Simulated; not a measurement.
**InSiNH₅ClO: molecular dynamics (part 1 of 4)**

System: InSiNH₅ClO.
Method: RKS PBE0-D4/def2-SVP.

It belongs to a series of runs on one base structure; here: dynamics from the highest image of the converged band. Figures and captions count atoms from 1; the log counts them from 0 in places.

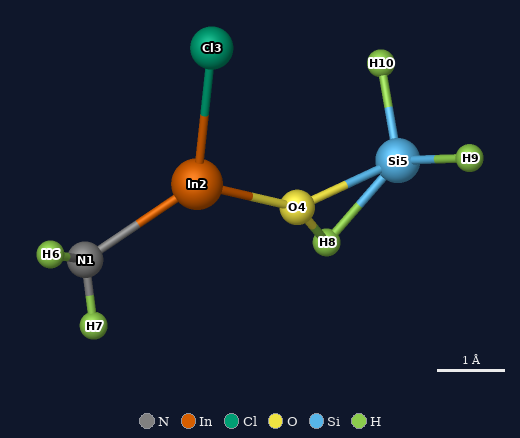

The starting structure (ball-and-stick view, seen at a tilt; atoms are numbered from 1 in the order of the input). Sticks mark near contacts. Bond lengths as drawn: Cl–In 2.35 Å, H–N 1.02 Å, H–O 1.23 Å, H–Si 1.51 to 1.65 Å, In–N 2.02 Å, In–O 2.05 Å and O–Si 1.82 Å.

### Summary

```csv
quantity,value
outcome,finished
mean temperature over the second half,470 K
trajectory,"200 steps, 100 fs"
ensemble,nve
temperature in the input,300.0 K
time step,0.5 fs
potential energy (last step),−29172.0947 eV
mean-field energy (last step),−29171.8779 eV
largest force (length of the vector) (last step),1.729 eV/Å
hardware,"2 threads of INTEL XEON PLATINUM @ 2.30GHz (Emerald Rapids), 24 GiB of memory available, shared host"
wall time,7.7 min (CPU time 15 min)
peak memory,0.32 GiB
```

### Notes

So short a trajectory is not equilibrated.

### The input
```yaml
crystal:
  periodic: [false, false, false]
  atoms:
    - { symbol: "N", position_ang: [-1.628036, 1.584364, 1.650601] }
    - { symbol: In, position_ang: [-0.061092, 0.929904, 0.552141] }
    - { symbol: Cl, position_ang: [1.704144, 2.334763, -0.101117] }
    - { symbol: O, position_ang: [-0.040246, -0.900157, -0.365284] }
    - { symbol: Si, position_ang: [0.8292, -1.922086, -1.592446] }
    - { symbol: H, position_ang: [-1.412691, 2.354991, 2.279915] }
    - { symbol: H, position_ang: [-2.126779, 0.864797, 2.16936] }
    - { symbol: H, position_ang: [-0.599848, -1.913508, -0.774274] }
    - { symbol: H, position_ang: [2.183808, -2.275202, -1.035265] }
    - { symbol: H, position_ang: [1.15155, -1.057855, -2.783613] }
basis:
  gaussian: { orbitals: def2-SVP }
hamiltonian:
  xc: pbe0
  dispersion: d4
md:
  timestep: 0.5
  n_steps: 200
  ensemble: nve
  temperature: 300.0
  initial_velocities: maxwell_boltzmann
  seed: 4037
```

Run as:
```bash
dft run input.yaml --threads 2 --pin off --max-ram 3072MiB --backend cpu --events-out ev --progress --plain --runs-dir out
```

### Output
```
Engine: dft, x86_64-unknown-linux-gnu
Functional definition: PBE0
  parameter a = 0.25
  parameter kappa = 0.804
  parameter beta = 0.06672455060314922
  exchange = (1 - a)*pbe_x(kappa = kappa, mu = beta*pi^2/3) + a*exact_x
  correlation = pbe_c(beta = beta)
1282 factors; integrals over basis functions are off by at most 3.6e-4 eV
mean field evaluation 1: about -29161.2651 eV, gradient 7.1e1 eV
mean field evaluation 2: about -29123.6512 eV, gradient 1.4e2 eV
mean field evaluation 4: about -29171.2422 eV, gradient 8.6e0 eV
mean field evaluation 8: about -29171.4844 eV, gradient 3.6e-1 eV
mean field evaluation 16: about -29171.4847 eV, gradient 8.8e-5 eV
mean field -29171.48470653 eV, -1072.0322898226 hartree, gradient 8.8e-5 eV, S^2 0.000000; 0 other end points of the search recorded, 0 dependent functions left out
the calculation of the forces begins
reference -29171.48474398 eV, -1072.0322911986 hartree; 36, 36 occupied and 79, 79 virtual orbitals, 1282 factors
md step     0: t =     0.00 fs  T =   300.0 K  F+E_penalty+E_count = -29171.68263365 eV  E_kin = 0.310224 eV  conserved = -29171.37240965 eV  (28 SCF iters)
these checks for a lower state are left out or cut short: starts, cluster_reference, orbital_swaps, neighbouring_geometries, increment
1282 factors; integrals over basis functions are off by at most 3.6e-4 eV
mean field -29171.48331602 eV, -1072.0322387222 hartree, gradient 2.5e-5 eV, S^2 0.000000; 0 other end points of the search recorded, 0 dependent functions left out
the calculation of the forces begins
reference -29171.48335346 eV, -1072.0322400980 hartree; 36, 36 occupied and 79, 79 virtual orbitals, 1282 factors
md step     1: t =     0.50 fs  T =   298.8 K  F+E_penalty+E_count = -29171.68140544 eV  E_kin = 0.308999 eV  conserved = -29171.37240615 eV  (26 SCF iters)
[... from here on the SCF iterations and repeated set-up lines of each step are left out, up to the last step ...]
md step     2: t =     1.00 fs  T =   295.2 K  F+E_penalty+E_count = -29171.67768608 eV  E_kin = 0.305298 eV  conserved = -29171.37238834 eV  (26 SCF iters)
md step     3: t =     1.50 fs  T =   289.5 K  F+E_penalty+E_count = -29171.67176986 eV  E_kin = 0.299410 eV  conserved = -29171.37236024 eV  (26 SCF iters)
md step     4: t =     2.00 fs  T =   282.2 K  F+E_penalty+E_count = -29171.66411251 eV  E_kin = 0.291786 eV  conserved = -29171.37232657 eV  (26 SCF iters)
md step     5: t =     2.50 fs  T =   273.6 K  F+E_penalty+E_count = -29171.65525747 eV  E_kin = 0.282965 eV  conserved = -29171.37229239 eV  (26 SCF iters)
md step     6: t =     3.00 fs  T =   264.5 K  F+E_penalty+E_count = -29171.64575564 eV  E_kin = 0.273494 eV  conserved = -29171.37226174 eV  (26 SCF iters)
md step     7: t =     3.50 fs  T =   255.2 K  F+E_penalty+E_count = -29171.63609825 eV  E_kin = 0.263861 eV  conserved = -29171.37223740 eV  (26 SCF iters)
md step     8: t =     4.00 fs  T =   246.1 K  F+E_penalty+E_count = -29171.62667298 eV  E_kin = 0.254453 eV  conserved = -29171.37222042 eV  (27 SCF iters)
md step     9: t =     4.50 fs  T =   237.4 K  F+E_penalty+E_count = -29171.61774766 eV  E_kin = 0.245537 eV  conserved = -29171.37221026 eV  (27 SCF iters)
md step    10: t =     5.00 fs  T =   229.5 K  F+E_penalty+E_count = -29171.60947715 eV  E_kin = 0.237271 eV  conserved = -29171.37220592 eV  (26 SCF iters)
md step    11: t =     5.50 fs  T =   222.1 K  F+E_penalty+E_count = -29171.60192175 eV  E_kin = 0.229716 eV  conserved = -29171.37220622 eV  (26 SCF iters)
md step    12: t =     6.00 fs  T =   215.5 K  F+E_penalty+E_count = -29171.59506692 eV  E_kin = 0.222857 eV  conserved = -29171.37221009 eV  (26 SCF iters)
md step    13: t =     6.50 fs  T =   209.5 K  F+E_penalty+E_count = -29171.58883872 eV  E_kin = 0.216621 eV  conserved = -29171.37221752 eV  (26 SCF iters)
md step    14: t =     7.00 fs  T =   203.9 K  F+E_penalty+E_count = -29171.58311227 eV  E_kin = 0.210884 eV  conserved = -29171.37222800 eV  (25 SCF iters)
md step    15: t =     7.50 fs  T =   198.7 K  F+E_penalty+E_count = -29171.57772310 eV  E_kin = 0.205484 eV  conserved = -29171.37223945 eV  (25 SCF iters)
md step    16: t =     8.00 fs  T =   193.6 K  F+E_penalty+E_count = -29171.57249207 eV  E_kin = 0.200243 eV  conserved = -29171.37224925 eV  (26 SCF iters)
md step    17: t =     8.50 fs  T =   188.6 K  F+E_penalty+E_count = -29171.56726500 eV  E_kin = 0.195010 eV  conserved = -29171.37225516 eV  (26 SCF iters)
md step    18: t =     9.00 fs  T =   183.5 K  F+E_penalty+E_count = -29171.56195850 eV  E_kin = 0.189705 eV  conserved = -29171.37225330 eV  (26 SCF iters)
md step    19: t =     9.50 fs  T =   178.3 K  F+E_penalty+E_count = -29171.55660770 eV  E_kin = 0.184365 eV  conserved = -29171.37224312 eV  (27 SCF iters)
md step    20: t =    10.00 fs  T =   173.3 K  F+E_penalty+E_count = -29171.55138388 eV  E_kin = 0.179159 eV  conserved = -29171.37222503 eV  (27 SCF iters)
md step    21: t =    10.50 fs  T =   168.6 K  F+E_penalty+E_count = -29171.54658130 eV  E_kin = 0.174379 eV  conserved = -29171.37220232 eV  (28 SCF iters)
md step    22: t =    11.00 fs  T =   164.8 K  F+E_penalty+E_count = -29171.54256377 eV  E_kin = 0.170384 eV  conserved = -29171.37218005 eV  (27 SCF iters)
md step    23: t =    11.50 fs  T =   162.0 K  F+E_penalty+E_count = -29171.53968510 eV  E_kin = 0.167521 eV  conserved = -29171.37216370 eV  (27 SCF iters)
md step    24: t =    12.00 fs  T =   160.6 K  F+E_penalty+E_count = -29171.53820351 eV  E_kin = 0.166046 eV  conserved = -29171.37215759 eV  (26 SCF iters)
md step    25: t =    12.50 fs  T =   160.6 K  F+E_penalty+E_count = -29171.53821445 eV  E_kin = 0.166051 eV  conserved = -29171.37216365 eV  (25 SCF iters)
md step    26: t =    13.00 fs  T =   161.9 K  F+E_penalty+E_count = -29171.53962089 eV  E_kin = 0.167440 eV  conserved = -29171.37218075 eV  (25 SCF iters)
md step    27: t =    13.50 fs  T =   164.3 K  F+E_penalty+E_count = -29171.54215043 eV  E_kin = 0.169945 eV  conserved = -29171.37220541 eV  (25 SCF iters)
md step    28: t =    14.00 fs  T =   167.5 K  F+E_penalty+E_count = -29171.54541256 eV  E_kin = 0.173180 eV  conserved = -29171.37223233 eV  (25 SCF iters)
md step    29: t =    14.50 fs  T =   170.9 K  F+E_penalty+E_count = -29171.54898109 eV  E_kin = 0.176725 eV  conserved = -29171.37225624 eV  (25 SCF iters)
md step    30: t =    15.00 fs  T =   174.3 K  F+E_penalty+E_count = -29171.55247673 eV  E_kin = 0.180204 eV  conserved = -29171.37227313 eV  (25 SCF iters)
md step    31: t =    15.50 fs  T =   177.3 K  F+E_penalty+E_count = -29171.55562985 eV  E_kin = 0.183348 eV  conserved = -29171.37228196 eV  (25 SCF iters)
md step    32: t =    16.00 fs  T =   179.9 K  F+E_penalty+E_count = -29171.55830609 eV  E_kin = 0.186024 eV  conserved = -29171.37228203 eV  (25 SCF iters)
md step    33: t =    16.50 fs  T =   182.0 K  F+E_penalty+E_count = -29171.56050474 eV  E_kin = 0.188229 eV  conserved = -29171.37227566 eV  (26 SCF iters)
md step    34: t =    17.00 fs  T =   183.8 K  F+E_penalty+E_count = -29171.56232991 eV  E_kin = 0.190065 eV  conserved = -29171.37226535 eV  (26 SCF iters)
md step    35: t =    17.50 fs  T =   185.4 K  F+E_penalty+E_count = -29171.56395782 eV  E_kin = 0.191706 eV  conserved = -29171.37225161 eV  (27 SCF iters)
md step    36: t =    18.00 fs  T =   187.0 K  F+E_penalty+E_count = -29171.56561739 eV  E_kin = 0.193382 eV  conserved = -29171.37223525 eV  (27 SCF iters)
md step    37: t =    18.50 fs  T =   188.9 K  F+E_penalty+E_count = -29171.56758152 eV  E_kin = 0.195366 eV  conserved = -29171.37221548 eV  (28 SCF iters)
md step    38: t =    19.00 fs  T =   191.5 K  F+E_penalty+E_count = -29171.57017458 eV  E_kin = 0.197983 eV  conserved = -29171.37219207 eV  (28 SCF iters)
md step    39: t =    19.50 fs  T =   195.0 K  F+E_penalty+E_count = -29171.57378089 eV  E_kin = 0.201616 eV  conserved = -29171.37216476 eV  (28 SCF iters)
md step    40: t =    20.00 fs  T =   199.9 K  F+E_penalty+E_count = -29171.57884967 eV  E_kin = 0.206716 eV  conserved = -29171.37213361 eV  (27 SCF iters)
md step    41: t =    20.50 fs  T =   206.7 K  F+E_penalty+E_count = -29171.58589089 eV  E_kin = 0.213791 eV  conserved = -29171.37209942 eV  (27 SCF iters)
md step    42: t =    21.00 fs  T =   216.0 K  F+E_penalty+E_count = -29171.59546192 eV  E_kin = 0.223398 eV  conserved = -29171.37206393 eV  (27 SCF iters)
md step    43: t =    21.50 fs  T =   228.3 K  F+E_penalty+E_count = -29171.60814684 eV  E_kin = 0.236118 eV  conserved = -29171.37202920 eV  (28 SCF iters)
md step    44: t =    22.00 fs  T =   244.2 K  F+E_penalty+E_count = -29171.62452965 eV  E_kin = 0.252532 eV  conserved = -29171.37199798 eV  (34 SCF iters)
md step    45: t =    22.50 fs  T =   264.2 K  F+E_penalty+E_count = -29171.64515414 eV  E_kin = 0.273178 eV  conserved = -29171.37197605 eV  (34 SCF iters)
md step    46: t =    23.00 fs  T =   288.6 K  F+E_penalty+E_count = -29171.67044884 eV  E_kin = 0.298475 eV  conserved = -29171.37197401 eV  (34 SCF iters)
md step    47: t =    23.50 fs  T =   317.8 K  F+E_penalty+E_count = -29171.70059080 eV  E_kin = 0.328583 eV  conserved = -29171.37200761 eV  (33 SCF iters)
md step    48: t =    24.00 fs  T =   351.2 K  F+E_penalty+E_count = -29171.73529661 eV  E_kin = 0.363201 eV  conserved = -29171.37209564 eV  (33 SCF iters)
md step    49: t =    24.50 fs  T =   388.1 K  F+E_penalty+E_count = -29171.77358091 eV  E_kin = 0.401337 eV  conserved = -29171.37224376 eV  (33 SCF iters, 3 dispersion substeps)
md step    50: t =    25.00 fs  T =   426.7 K  F+E_penalty+E_count = -29171.81365852 eV  E_kin = 0.441226 eV  conserved = -29171.37243299 eV  (33 SCF iters, 3 dispersion substeps)
md step    51: t =    25.50 fs  T =   464.9 K  F+E_penalty+E_count = -29171.85330669 eV  E_kin = 0.480721 eV  conserved = -29171.37258597 eV  (33 SCF iters, 3 dispersion substeps)
md step    52: t =    26.00 fs  T =   501.3 K  F+E_penalty+E_count = -29171.89100947 eV  E_kin = 0.518430 eV  conserved = -29171.37257905 eV  (33 SCF iters, 3 dispersion substeps)
md step    53: t =    26.50 fs  T =   537.0 K  F+E_penalty+E_count = -29171.92766124 eV  E_kin = 0.555333 eV  conserved = -29171.37232840 eV  (33 SCF iters, 3 dispersion substeps)
md step    54: t =    27.00 fs  T =   575.9 K  F+E_penalty+E_count = -29171.96750120 eV  E_kin = 0.595559 eV  conserved = -29171.37194248 eV  (33 SCF iters, 3 dispersion substeps)
md step    55: t =    27.50 fs  T =   623.3 K  F+E_penalty+E_count = -29172.01627163 eV  E_kin = 0.644507 eV  conserved = -29171.37176443 eV  (33 SCF iters, 3 dispersion substeps)
md step    56: t =    28.00 fs  T =   681.0 K  F+E_penalty+E_count = -29172.07635145 eV  E_kin = 0.704233 eV  conserved = -29171.37211845 eV  (33 SCF iters, 3 dispersion substeps)
md step    57: t =    28.50 fs  T =   744.2 K  F+E_penalty+E_count = -29172.14250433 eV  E_kin = 0.769552 eV  conserved = -29171.37295214 eV  (33 SCF iters, 3 dispersion substeps)
md step    58: t =    29.00 fs  T =   801.8 K  F+E_penalty+E_count = -29172.20296000 eV  E_kin = 0.829135 eV  conserved = -29171.37382455 eV  (33 SCF iters, 3 dispersion substeps)
md step    59: t =    29.50 fs  T =   842.7 K  F+E_penalty+E_count = -29172.24575035 eV  E_kin = 0.871454 eV  conserved = -29171.37429627 eV  (33 SCF iters, 3 dispersion substeps)
md step    60: t =    30.00 fs  T =   861.4 K  F+E_penalty+E_count = -29172.26499872 eV  E_kin = 0.890760 eV  conserved = -29171.37423857 eV  (29 SCF iters, 3 dispersion substeps)
md step    61: t =    30.50 fs  T =   859.7 K  F+E_penalty+E_count = -29172.26279031 eV  E_kin = 0.888979 eV  conserved = -29171.37381128 eV  (33 SCF iters, 3 dispersion substeps)
md step    62: t =    31.00 fs  T =   844.8 K  F+E_penalty+E_count = -29172.24681080 eV  E_kin = 0.873545 eV  conserved = -29171.37326627 eV  (33 SCF iters, 3 dispersion substeps)
md step    63: t =    31.50 fs  T =   825.5 K  F+E_penalty+E_count = -29172.22648220 eV  E_kin = 0.853675 eV  conserved = -29171.37280734 eV  (33 SCF iters, 3 dispersion substeps)
md step    64: t =    32.00 fs  T =   809.6 K  F+E_penalty+E_count = -29172.20971828 eV  E_kin = 0.837165 eV  conserved = -29171.37255287 eV  (33 SCF iters, 3 dispersion substeps)
md step    65: t =    32.50 fs  T =   801.1 K  F+E_penalty+E_count = -29172.20096414 eV  E_kin = 0.828411 eV  conserved = -29171.37255306 eV  (33 SCF iters, 3 dispersion substeps)
md step    66: t =    33.00 fs  T =   800.3 K  F+E_penalty+E_count = -29172.20033795 eV  E_kin = 0.827527 eV  conserved = -29171.37281130 eV  (33 SCF iters, 3 dispersion substeps)
md step    67: t =    33.50 fs  T =   802.9 K  F+E_penalty+E_count = -29172.20358149 eV  E_kin = 0.830293 eV  conserved = -29171.37328878 eV  (33 SCF iters, 3 dispersion substeps)
md step    68: t =    34.00 fs  T =   801.6 K  F+E_penalty+E_count = -29172.20279593 eV  E_kin = 0.828917 eV  conserved = -29171.37387887 eV  (33 SCF iters, 3 dispersion substeps)
md step    69: t =    34.50 fs  T =   787.1 K  F+E_penalty+E_count = -29172.18830240 eV  E_kin = 0.813925 eV  conserved = -29171.37437739 eV  (33 SCF iters, 3 dispersion substeps)
md step    70: t =    35.00 fs  T =   751.9 K  F+E_penalty+E_count = -29172.15199408 eV  E_kin = 0.777503 eV  conserved = -29171.37449077 eV  (33 SCF iters, 3 dispersion substeps)
md step    71: t =    35.50 fs  T =   694.2 K  F+E_penalty+E_count = -29172.09185062 eV  E_kin = 0.717880 eV  conserved = -29171.37397061 eV  (33 SCF iters, 3 dispersion substeps)
md step    72: t =    36.00 fs  T =   621.4 K  F+E_penalty+E_count = -29172.01550481 eV  E_kin = 0.642623 eV  conserved = -29171.37288159 eV  (33 SCF iters, 3 dispersion substeps)
md step    73: t =    36.50 fs  T =   548.6 K  F+E_penalty+E_count = -29171.93903507 eV  E_kin = 0.567274 eV  conserved = -29171.37176098 eV  (33 SCF iters, 3 dispersion substeps)
md step    74: t =    37.00 fs  T =   491.0 K  F+E_penalty+E_count = -29171.87899496 eV  E_kin = 0.507704 eV  conserved = -29171.37129127 eV  (34 SCF iters, 3 dispersion substeps)
md step    75: t =    37.50 fs  T =   455.3 K  F+E_penalty+E_count = -29171.84250870 eV  E_kin = 0.470851 eV  conserved = -29171.37165775 eV  (34 SCF iters, 3 dispersion substeps)
md step    76: t =    38.00 fs  T =   437.1 K  F+E_penalty+E_count = -29171.82438515 eV  E_kin = 0.451998 eV  conserved = -29171.37238725 eV  (34 SCF iters, 3 dispersion substeps)
md step    77: t =    38.50 fs  T =   426.2 K  F+E_penalty+E_count = -29171.81365258 eV  E_kin = 0.440776 eV  conserved = -29171.37287704 eV  (34 SCF iters, 3 dispersion substeps)
md step    78: t =    39.00 fs  T =   415.4 K  F+E_penalty+E_count = -29171.80240136 eV  E_kin = 0.429509 eV  conserved = -29171.37289248 eV  (29 SCF iters, 3 dispersion substeps)
md step    79: t =    39.50 fs  T =   403.4 K  F+E_penalty+E_count = -29171.78971141 eV  E_kin = 0.417147 eV  conserved = -29171.37256472 eV  (34 SCF iters, 3 dispersion substeps)
md step    80: t =    40.00 fs  T =   394.5 K  F+E_penalty+E_count = -29171.78010500 eV  E_kin = 0.407961 eV  conserved = -29171.37214384 eV  (34 SCF iters, 3 dispersion substeps)
md step    81: t =    40.50 fs  T =   394.6 K  F+E_penalty+E_count = -29171.77987099 eV  E_kin = 0.408046 eV  conserved = -29171.37182508 eV  (34 SCF iters, 3 dispersion substeps)
md step    82: t =    41.00 fs  T =   408.3 K  F+E_penalty+E_count = -29171.79395484 eV  E_kin = 0.422247 eV  conserved = -29171.37170750 eV  (34 SCF iters, 3 dispersion substeps)
md step    83: t =    41.50 fs  T =   437.5 K  F+E_penalty+E_count = -29171.82423259 eV  E_kin = 0.452414 eV  conserved = -29171.37181868 eV  (34 SCF iters, 3 dispersion substeps)
md step    84: t =    42.00 fs  T =   480.5 K  F+E_penalty+E_count = -29171.86896177 eV  E_kin = 0.496827 eV  conserved = -29171.37213439 eV  (34 SCF iters, 3 dispersion substeps)
md step    85: t =    42.50 fs  T =   532.4 K  F+E_penalty+E_count = -29171.92311988 eV  E_kin = 0.550539 eV  conserved = -29171.37258125 eV  (34 SCF iters, 3 dispersion substeps)
md step    86: t =    43.00 fs  T =   586.6 K  F+E_penalty+E_count = -29171.97956962 eV  E_kin = 0.606540 eV  conserved = -29171.37302970 eV  (34 SCF iters, 3 dispersion substeps)
md step    87: t =    43.50 fs  T =   636.1 K  F+E_penalty+E_count = -29172.03109546 eV  E_kin = 0.657788 eV  conserved = -29171.37330723 eV  (34 SCF iters, 3 dispersion substeps)
md step    88: t =    44.00 fs  T =   676.7 K  F+E_penalty+E_count = -29172.07299612 eV  E_kin = 0.699716 eV  conserved = -29171.37328034 eV  (34 SCF iters, 3 dispersion substeps)
md step    89: t =    44.50 fs  T =   707.9 K  F+E_penalty+E_count = -29172.10500369 eV  E_kin = 0.732020 eV  conserved = -29171.37298375 eV  (34 SCF iters, 3 dispersion substeps)
md step    90: t =    45.00 fs  T =   733.0 K  F+E_penalty+E_count = -29172.13070136 eV  E_kin = 0.758020 eV  conserved = -29171.37268117 eV  (34 SCF iters, 3 dispersion substeps)
md step    91: t =    45.50 fs  T =   755.4 K  F+E_penalty+E_count = -29172.15379923 eV  E_kin = 0.781106 eV  conserved = -29171.37269360 eV  (33 SCF iters, 3 dispersion substeps)
md step    92: t =    46.00 fs  T =   774.3 K  F+E_penalty+E_count = -29172.17378980 eV  E_kin = 0.800699 eV  conserved = -29171.37309056 eV  (33 SCF iters, 3 dispersion substeps)
md step    93: t =    46.50 fs  T =   784.8 K  F+E_penalty+E_count = -29172.18513315 eV  E_kin = 0.811529 eV  conserved = -29171.37360367 eV  (33 SCF iters, 3 dispersion substeps)
md step    94: t =    47.00 fs  T =   780.6 K  F+E_penalty+E_count = -29172.18104787 eV  E_kin = 0.807169 eV  conserved = -29171.37387913 eV  (33 SCF iters, 3 dispersion substeps)
md step    95: t =    47.50 fs  T =   758.8 K  F+E_penalty+E_count = -29172.15845207 eV  E_kin = 0.784691 eV  conserved = -29171.37376071 eV  (33 SCF iters, 3 dispersion substeps)
md step    96: t =    48.00 fs  T =   722.2 K  F+E_penalty+E_count = -29172.12014056 eV  E_kin = 0.746807 eV  conserved = -29171.37333340 eV  (29 SCF iters, 3 dispersion substeps)
md step    97: t =    48.50 fs  T =   677.6 K  F+E_penalty+E_count = -29172.07348982 eV  E_kin = 0.700697 eV  conserved = -29171.37279304 eV  (33 SCF iters, 3 dispersion substeps)
md step    98: t =    49.00 fs  T =   633.6 K  F+E_penalty+E_count = -29172.02746428 eV  E_kin = 0.655142 eV  conserved = -29171.37232244 eV  (33 SCF iters, 3 dispersion substeps)
md step    99: t =    49.50 fs  T =   597.3 K  F+E_penalty+E_count = -29171.98974413 eV  E_kin = 0.617701 eV  conserved = -29171.37204310 eV  (33 SCF iters, 3 dispersion substeps)
```
